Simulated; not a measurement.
Molecular dynamics of WCl$_{4}$F$_{2}$ (part 1 of 4)

WCl$_{4}$F$_{2}$, computed with RKS PBE0-D4/def2-SVP.

It belongs to a series of runs on one base structure; here: dynamics from the start. Figures and captions count atoms from 1; the log counts them from 0 in places.

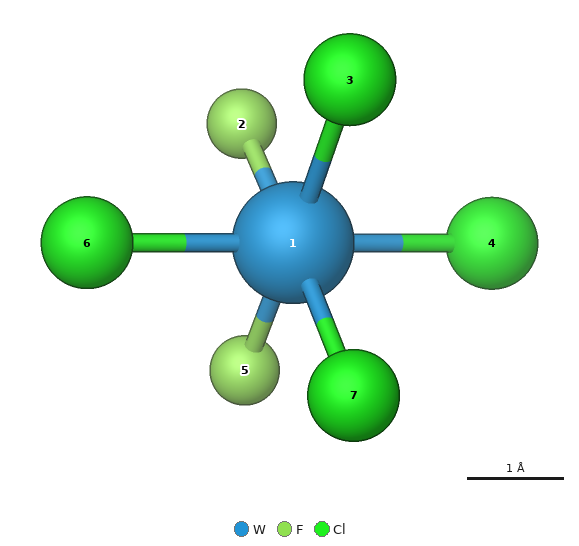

**Figure 1.** The structure as given in the input (ball-and-stick view, seen at a tilt; atoms are numbered from 1 in the order of the input). Sticks mark near contacts.

Summary:

```csv
quantity,value
outcome,finished
mean temperature over the second half,152 K
trajectory,"300 steps, 600 fs"
ensemble,nve
temperature in the input,300.0 K
time step,2.0 fs
potential energy (last step),−57314.9279 eV
mean-field energy (last step),−57314.6102 eV
largest force (length of the vector) (last step),0.783 eV/Å
hardware,"4 threads of Arm Neoverse V2, 24 GiB of memory available, shared host"
wall time,14 min (CPU time 55 min)
peak memory,0.4 GiB
```

Input:
```yaml
crystal:
  periodic: [false, false, false]
  atoms:
    - { symbol: W, position_ang: [0.049961, 0.0, -0.049961] }
    - { symbol: F, position_ang: [0.010455, 0.0, 1.80844] }
    - { symbol: Cl, position_ang: [2.327315, 0.0, 0.000512] }
    - { symbol: Cl, position_ang: [-0.01939, 2.287871, 0.01939] }
    - { symbol: F, position_ang: [-1.80844, 0.0, -0.010455] }
    - { symbol: Cl, position_ang: [-0.01939, -2.287871, 0.01939] }
    - { symbol: Cl, position_ang: [-0.000512, 0.0, -2.327315] }
basis:
  gaussian: { orbitals: def2-SVP }
hamiltonian:
  xc: pbe0
  dispersion: d4
md:
  timestep: 2.0
  n_steps: 300
  ensemble: nve
  temperature: 300.0
  initial_velocities: maxwell_boltzmann
  seed: 958368
```

Command:
```bash
dft run input.yaml --threads 4 --pin off --max-ram 5120MiB --backend cpu --events-out ev --progress --plain --runs-dir out
```

What the program printed:
```
Engine: dft, aarch64-unknown-linux-gnu
Functional definition: PBE0
  parameter a = 0.25
  parameter kappa = 0.804
  parameter beta = 0.06672455060314922
  exchange = (1 - a)*pbe_x(kappa = kappa, mu = beta*pi^2/3) + a*exact_x
  correlation = pbe_c(beta = beta)
1323 factors; integrals over basis functions are off by at most 1.4e-4 eV
mean field evaluation 1: about -57305.9917 eV, gradient 6.4e1 eV
mean field evaluation 2: about -57196.1740 eV, gradient 2.6e2 eV
mean field evaluation 4: about -57313.7271 eV, gradient 2.1e1 eV
mean field evaluation 8: about -57314.7248 eV, gradient 5.9e-1 eV
mean field evaluation 16: about -57314.7258 eV, gradient 6.3e-5 eV
mean field -57314.72575431 eV, -2106.2773221545 hartree, gradient 3.1e-5 eV, S^2 0.000000; 0 other end points of the search recorded, 0 dependent functions left out
the calculation of the forces begins
reference -57314.72580755 eV, -2106.2773241110 hartree; 50, 50 occupied and 82, 82 virtual orbitals, 1323 factors
md step     0: t =     0.00 fs  T =   300.0 K  F+E_penalty+E_count = -57315.04492814 eV  E_kin = 0.193890 eV  conserved = -57314.85103814 eV  (33 SCF iters)
these checks for a lower state are left out or cut short: starts, cluster_reference, orbital_swaps, neighbouring_geometries, increment
1323 factors; integrals over basis functions are off by at most 1.4e-4 eV
mean field -57314.72358100 eV, -2106.2772422867 hartree, gradient 2.2e-5 eV, S^2 0.000000; 0 other end points of the search recorded, 0 dependent functions left out
the calculation of the forces begins
reference -57314.72363425 eV, -2106.2772442436 hartree; 50, 50 occupied and 82, 82 virtual orbitals, 1323 factors
md step     1: t =     2.00 fs  T =   296.7 K  F+E_penalty+E_count = -57315.04279753 eV  E_kin = 0.191774 eV  conserved = -57314.85102362 eV  (37 SCF iters, 5 dispersion substeps)
[... from here on the SCF iterations and repeated set-up lines of each step are left out, up to the last step ...]
md step     2: t =     4.00 fs  T =   286.9 K  F+E_penalty+E_count = -57315.03642609 eV  E_kin = 0.185446 eV  conserved = -57314.85098052 eV  (37 SCF iters, 5 dispersion substeps)
md step     3: t =     6.00 fs  T =   271.7 K  F+E_penalty+E_count = -57315.02649803 eV  E_kin = 0.175581 eV  conserved = -57314.85091703 eV  (37 SCF iters, 5 dispersion substeps)
md step     4: t =     8.00 fs  T =   252.5 K  F+E_penalty+E_count = -57315.01402241 eV  E_kin = 0.163179 eV  conserved = -57314.85084339 eV  (37 SCF iters, 5 dispersion substeps)
md step     5: t =    10.00 fs  T =   231.2 K  F+E_penalty+E_count = -57315.00017016 eV  E_kin = 0.149400 eV  conserved = -57314.85077044 eV  (37 SCF iters, 5 dispersion substeps)
md step     6: t =    12.00 fs  T =   209.5 K  F+E_penalty+E_count = -57314.98610223 eV  E_kin = 0.135395 eV  conserved = -57314.85070761 eV  (37 SCF iters, 5 dispersion substeps)
md step     7: t =    14.00 fs  T =   189.0 K  F+E_penalty+E_count = -57314.97281775 eV  E_kin = 0.122156 eV  conserved = -57314.85066199 eV  (38 SCF iters, 5 dispersion substeps)
md step     8: t =    16.00 fs  T =   170.8 K  F+E_penalty+E_count = -57314.96104184 eV  E_kin = 0.110405 eV  conserved = -57314.85063730 eV  (38 SCF iters, 5 dispersion substeps)
md step     9: t =    18.00 fs  T =   155.6 K  F+E_penalty+E_count = -57314.95116763 eV  E_kin = 0.100534 eV  conserved = -57314.85063323 eV  (38 SCF iters, 5 dispersion substeps)
md step    10: t =    20.00 fs  T =   143.3 K  F+E_penalty+E_count = -57314.94325984 eV  E_kin = 0.092613 eV  conserved = -57314.85064637 eV  (38 SCF iters, 5 dispersion substeps)
md step    11: t =    22.00 fs  T =   133.8 K  F+E_penalty+E_count = -57314.93711466 eV  E_kin = 0.086445 eV  conserved = -57314.85066993 eV  (37 SCF iters, 5 dispersion substeps)
md step    12: t =    24.00 fs  T =   126.4 K  F+E_penalty+E_count = -57314.93236728 eV  E_kin = 0.081672 eV  conserved = -57314.85069559 eV  (37 SCF iters, 5 dispersion substeps)
md step    13: t =    26.00 fs  T =   120.5 K  F+E_penalty+E_count = -57314.92862273 eV  E_kin = 0.077907 eV  conserved = -57314.85071538 eV  (37 SCF iters, 5 dispersion substeps)
md step    14: t =    28.00 fs  T =   115.8 K  F+E_penalty+E_count = -57314.92557941 eV  E_kin = 0.074856 eV  conserved = -57314.85072389 eV  (37 SCF iters, 5 dispersion substeps)
md step    15: t =    30.00 fs  T =   112.0 K  F+E_penalty+E_count = -57314.92311110 eV  E_kin = 0.072391 eV  conserved = -57314.85072021 eV  (37 SCF iters, 5 dispersion substeps)
md step    16: t =    32.00 fs  T =   109.2 K  F+E_penalty+E_count = -57314.92127912 eV  E_kin = 0.070571 eV  conserved = -57314.85070858 eV  (37 SCF iters, 5 dispersion substeps)
md step    17: t =    34.00 fs  T =   107.6 K  F+E_penalty+E_count = -57314.92026560 eV  E_kin = 0.069569 eV  conserved = -57314.85069670 eV  (34 SCF iters, 5 dispersion substeps)
md step    18: t =    36.00 fs  T =   107.6 K  F+E_penalty+E_count = -57314.92024863 eV  E_kin = 0.069555 eV  conserved = -57314.85069377 eV  (37 SCF iters, 5 dispersion substeps)
md step    19: t =    38.00 fs  T =   109.2 K  F+E_penalty+E_count = -57314.92126221 eV  E_kin = 0.070556 eV  conserved = -57314.85070618 eV  (37 SCF iters, 5 dispersion substeps)
md step    20: t =    40.00 fs  T =   112.0 K  F+E_penalty+E_count = -57314.92309956 eV  E_kin = 0.072365 eV  conserved = -57314.85073450 eV  (37 SCF iters, 5 dispersion substeps)
md step    21: t =    42.00 fs  T =   115.3 K  F+E_penalty+E_count = -57314.92530372 eV  E_kin = 0.074530 eV  conserved = -57314.85077329 eV  (37 SCF iters, 5 dispersion substeps)
md step    22: t =    44.00 fs  T =   118.3 K  F+E_penalty+E_count = -57314.92725425 eV  E_kin = 0.076442 eV  conserved = -57314.85081241 eV  (37 SCF iters, 5 dispersion substeps)
md step    23: t =    46.00 fs  T =   119.9 K  F+E_penalty+E_count = -57314.92832376 eV  E_kin = 0.077483 eV  conserved = -57314.85084114 eV  (37 SCF iters, 5 dispersion substeps)
md step    24: t =    48.00 fs  T =   119.4 K  F+E_penalty+E_count = -57314.92804823 eV  E_kin = 0.077197 eV  conserved = -57314.85085083 eV  (37 SCF iters, 5 dispersion substeps)
md step    25: t =    50.00 fs  T =   116.7 K  F+E_penalty+E_count = -57314.92625975 eV  E_kin = 0.075422 eV  conserved = -57314.85083803 eV  (37 SCF iters, 5 dispersion substeps)
md step    26: t =    52.00 fs  T =   111.9 K  F+E_penalty+E_count = -57314.92314282 eV  E_kin = 0.072338 eV  conserved = -57314.85080510 eV  (37 SCF iters, 5 dispersion substeps)
md step    27: t =    54.00 fs  T =   105.9 K  F+E_penalty+E_count = -57314.91920494 eV  E_kin = 0.068447 eV  conserved = -57314.85075818 eV  (37 SCF iters, 5 dispersion substeps)
md step    28: t =    56.00 fs  T =    99.8 K  F+E_penalty+E_count = -57314.91517858 eV  E_kin = 0.064472 eV  conserved = -57314.85070633 eV  (37 SCF iters, 5 dispersion substeps)
md step    29: t =    58.00 fs  T =    94.7 K  F+E_penalty+E_count = -57314.91187877 eV  E_kin = 0.061220 eV  conserved = -57314.85065918 eV  (37 SCF iters, 5 dispersion substeps)
md step    30: t =    60.00 fs  T =    91.9 K  F+E_penalty+E_count = -57314.91004945 eV  E_kin = 0.059424 eV  conserved = -57314.85062528 eV  (37 SCF iters, 5 dispersion substeps)
md step    31: t =    62.00 fs  T =    92.2 K  F+E_penalty+E_count = -57314.91022641 eV  E_kin = 0.059616 eV  conserved = -57314.85061079 eV  (38 SCF iters, 5 dispersion substeps)
md step    32: t =    64.00 fs  T =    96.0 K  F+E_penalty+E_count = -57314.91263965 eV  E_kin = 0.062021 eV  conserved = -57314.85061833 eV  (38 SCF iters, 5 dispersion substeps)
md step    33: t =    66.00 fs  T =   102.9 K  F+E_penalty+E_count = -57314.91717110 eV  E_kin = 0.066524 eV  conserved = -57314.85064672 eV  (37 SCF iters, 5 dispersion substeps)
md step    34: t =    68.00 fs  T =   112.5 K  F+E_penalty+E_count = -57314.92337397 eV  E_kin = 0.072683 eV  conserved = -57314.85069093 eV  (37 SCF iters, 5 dispersion substeps)
md step    35: t =    70.00 fs  T =   123.5 K  F+E_penalty+E_count = -57314.93055215 eV  E_kin = 0.079809 eV  conserved = -57314.85074322 eV  (37 SCF iters, 5 dispersion substeps)
md step    36: t =    72.00 fs  T =   134.8 K  F+E_penalty+E_count = -57314.93788569 eV  E_kin = 0.087092 eV  conserved = -57314.85079400 eV  (35 SCF iters, 5 dispersion substeps)
md step    37: t =    74.00 fs  T =   145.1 K  F+E_penalty+E_count = -57314.94458211 eV  E_kin = 0.093748 eV  conserved = -57314.85083395 eV  (37 SCF iters, 5 dispersion substeps)
md step    38: t =    76.00 fs  T =   153.4 K  F+E_penalty+E_count = -57314.95002277 eV  E_kin = 0.099167 eV  conserved = -57314.85085588 eV  (37 SCF iters, 5 dispersion substeps)
md step    39: t =    78.00 fs  T =   159.4 K  F+E_penalty+E_count = -57314.95387274 eV  E_kin = 0.103015 eV  conserved = -57314.85085733 eV  (37 SCF iters, 5 dispersion substeps)
md step    40: t =    80.00 fs  T =   162.9 K  F+E_penalty+E_count = -57314.95612237 eV  E_kin = 0.105282 eV  conserved = -57314.85084069 eV  (37 SCF iters, 5 dispersion substeps)
md step    41: t =    82.00 fs  T =   164.4 K  F+E_penalty+E_count = -57314.95704742 eV  E_kin = 0.106235 eV  conserved = -57314.85081268 eV  (37 SCF iters, 5 dispersion substeps)
md step    42: t =    84.00 fs  T =   164.5 K  F+E_penalty+E_count = -57314.95709548 eV  E_kin = 0.106312 eV  conserved = -57314.85078367 eV  (37 SCF iters, 5 dispersion substeps)
md step    43: t =    86.00 fs  T =   164.0 K  F+E_penalty+E_count = -57314.95672775 eV  E_kin = 0.105965 eV  conserved = -57314.85076316 eV  (37 SCF iters, 5 dispersion substeps)
md step    44: t =    88.00 fs  T =   163.3 K  F+E_penalty+E_count = -57314.95627187 eV  E_kin = 0.105515 eV  conserved = -57314.85075681 eV  (37 SCF iters, 5 dispersion substeps)
md step    45: t =    90.00 fs  T =   162.6 K  F+E_penalty+E_count = -57314.95583497 eV  E_kin = 0.105071 eV  conserved = -57314.85076403 eV  (37 SCF iters, 5 dispersion substeps)
md step    46: t =    92.00 fs  T =   161.7 K  F+E_penalty+E_count = -57314.95530846 eV  E_kin = 0.104529 eV  conserved = -57314.85077957 eV  (37 SCF iters, 5 dispersion substeps)
md step    47: t =    94.00 fs  T =   160.4 K  F+E_penalty+E_count = -57314.95445431 eV  E_kin = 0.103660 eV  conserved = -57314.85079460 eV  (37 SCF iters, 5 dispersion substeps)
md step    48: t =    96.00 fs  T =   158.2 K  F+E_penalty+E_count = -57314.95303964 eV  E_kin = 0.102239 eV  conserved = -57314.85080093 eV  (37 SCF iters, 5 dispersion substeps)
md step    49: t =    98.00 fs  T =   155.0 K  F+E_penalty+E_count = -57314.95096464 eV  E_kin = 0.100171 eV  conserved = -57314.85079355 eV  (37 SCF iters, 5 dispersion substeps)
md step    50: t =   100.00 fs  T =   151.0 K  F+E_penalty+E_count = -57314.94834220 eV  E_kin = 0.097570 eV  conserved = -57314.85077204 eV  (37 SCF iters, 5 dispersion substeps)
md step    51: t =   102.00 fs  T =   146.6 K  F+E_penalty+E_count = -57314.94550765 eV  E_kin = 0.094768 eV  conserved = -57314.85073988 eV  (37 SCF iters, 5 dispersion substeps)
md step    52: t =   104.00 fs  T =   142.8 K  F+E_penalty+E_count = -57314.94296352 eV  E_kin = 0.092260 eV  conserved = -57314.85070388 eV  (37 SCF iters, 5 dispersion substeps)
md step    53: t =   106.00 fs  T =   140.2 K  F+E_penalty+E_count = -57314.94127719 eV  E_kin = 0.090606 eV  conserved = -57314.85067152 eV  (37 SCF iters, 5 dispersion substeps)
md step    54: t =   108.00 fs  T =   139.7 K  F+E_penalty+E_count = -57314.94096049 eV  E_kin = 0.090311 eV  conserved = -57314.85064986 eV  (37 SCF iters, 5 dispersion substeps)
md step    55: t =   110.00 fs  T =   141.9 K  F+E_penalty+E_count = -57314.94235482 eV  E_kin = 0.091710 eV  conserved = -57314.85064451 eV  (35 SCF iters, 5 dispersion substeps)
md step    56: t =   112.00 fs  T =   146.8 K  F+E_penalty+E_count = -57314.94554133 eV  E_kin = 0.094883 eV  conserved = -57314.85065852 eV  (37 SCF iters, 5 dispersion substeps)
md step    57: t =   114.00 fs  T =   154.1 K  F+E_penalty+E_count = -57314.95029150 eV  E_kin = 0.099600 eV  conserved = -57314.85069177 eV  (37 SCF iters, 5 dispersion substeps)
md step    58: t =   116.00 fs  T =   163.0 K  F+E_penalty+E_count = -57314.95606833 eV  E_kin = 0.105327 eV  conserved = -57314.85074094 eV  (37 SCF iters, 5 dispersion substeps)
md step    59: t =   118.00 fs  T =   172.2 K  F+E_penalty+E_count = -57314.96208269 eV  E_kin = 0.111283 eV  conserved = -57314.85079923 eV  (37 SCF iters, 5 dispersion substeps)
md step    60: t =   120.00 fs  T =   180.3 K  F+E_penalty+E_count = -57314.96740389 eV  E_kin = 0.116547 eV  conserved = -57314.85085704 eV  (37 SCF iters, 5 dispersion substeps)
md step    61: t =   122.00 fs  T =   186.0 K  F+E_penalty+E_count = -57314.97111285 eV  E_kin = 0.120209 eV  conserved = -57314.85090353 eV  (37 SCF iters, 5 dispersion substeps)
md step    62: t =   124.00 fs  T =   188.1 K  F+E_penalty+E_count = -57314.97247366 eV  E_kin = 0.121545 eV  conserved = -57314.85092892 eV  (37 SCF iters, 5 dispersion substeps)
md step    63: t =   126.00 fs  T =   185.9 K  F+E_penalty+E_count = -57314.97108743 eV  E_kin = 0.120160 eV  conserved = -57314.85092695 eV  (37 SCF iters, 5 dispersion substeps)
md step    64: t =   128.00 fs  T =   179.6 K  F+E_penalty+E_count = -57314.96698770 eV  E_kin = 0.116090 eV  conserved = -57314.85089737 eV  (37 SCF iters, 5 dispersion substeps)
md step    65: t =   130.00 fs  T =   169.9 K  F+E_penalty+E_count = -57314.96064183 eV  E_kin = 0.109795 eV  conserved = -57314.85084644 eV  (37 SCF iters, 5 dispersion substeps)
md step    66: t =   132.00 fs  T =   157.9 K  F+E_penalty+E_count = -57314.95284732 eV  E_kin = 0.102060 eV  conserved = -57314.85078703 eV  (37 SCF iters, 5 dispersion substeps)
md step    67: t =   134.00 fs  T =   145.1 K  F+E_penalty+E_count = -57314.94453866 eV  E_kin = 0.093806 eV  conserved = -57314.85073302 eV  (37 SCF iters, 5 dispersion substeps)
md step    68: t =   136.00 fs  T =   132.9 K  F+E_penalty+E_count = -57314.93656597 eV  E_kin = 0.085870 eV  conserved = -57314.85069628 eV  (37 SCF iters, 5 dispersion substeps)
md step    69: t =   138.00 fs  T =   122.0 K  F+E_penalty+E_count = -57314.92951064 eV  E_kin = 0.078828 eV  conserved = -57314.85068219 eV  (37 SCF iters, 5 dispersion substeps)
md step    70: t =   140.00 fs  T =   112.8 K  F+E_penalty+E_count = -57314.92360095 eV  E_kin = 0.072912 eV  conserved = -57314.85068851 eV  (37 SCF iters, 5 dispersion substeps)
md step    71: t =   142.00 fs  T =   105.3 K  F+E_penalty+E_count = -57314.91874733 eV  E_kin = 0.068041 eV  conserved = -57314.85070600 eV  (37 SCF iters, 5 dispersion substeps)
md step    72: t =   144.00 fs  T =    99.0 K  F+E_penalty+E_count = -57314.91467711 eV  E_kin = 0.063953 eV  conserved = -57314.85072419 eV  (37 SCF iters, 5 dispersion substeps)
md step    73: t =   146.00 fs  T =    93.4 K  F+E_penalty+E_count = -57314.91110460 eV  E_kin = 0.060371 eV  conserved = -57314.85073313 eV  (37 SCF iters, 5 dispersion substeps)
md step    74: t =   148.00 fs  T =    88.4 K  F+E_penalty+E_count = -57314.90788296 eV  E_kin = 0.057155 eV  conserved = -57314.85072783 eV  (34 SCF iters, 5 dispersion substeps)
md step    75: t =   150.00 fs  T =    84.1 K  F+E_penalty+E_count = -57314.90508780 eV  E_kin = 0.054380 eV  conserved = -57314.85070776 eV  (37 SCF iters, 5 dispersion substeps)
md step    76: t =   152.00 fs  T =    81.0 K  F+E_penalty+E_count = -57314.90302399 eV  E_kin = 0.052347 eV  conserved = -57314.85067747 eV  (37 SCF iters, 5 dispersion substeps)
md step    77: t =   154.00 fs  T =    79.7 K  F+E_penalty+E_count = -57314.90216096 eV  E_kin = 0.051517 eV  conserved = -57314.85064406 eV  (37 SCF iters, 5 dispersion substeps)
md step    78: t =   156.00 fs  T =    81.1 K  F+E_penalty+E_count = -57314.90302358 eV  E_kin = 0.052408 eV  conserved = -57314.85061561 eV  (37 SCF iters, 5 dispersion substeps)
md step    79: t =   158.00 fs  T =    85.8 K  F+E_penalty+E_count = -57314.90606450 eV  E_kin = 0.055465 eV  conserved = -57314.85059909 eV  (37 SCF iters, 5 dispersion substeps)
md step    80: t =   160.00 fs  T =    94.3 K  F+E_penalty+E_count = -57314.91154574 eV  E_kin = 0.060945 eV  conserved = -57314.85060042 eV  (37 SCF iters, 5 dispersion substeps)
md step    81: t =   162.00 fs  T =   106.5 K  F+E_penalty+E_count = -57314.91944717 eV  E_kin = 0.068825 eV  conserved = -57314.85062217 eV  (37 SCF iters, 5 dispersion substeps)
```
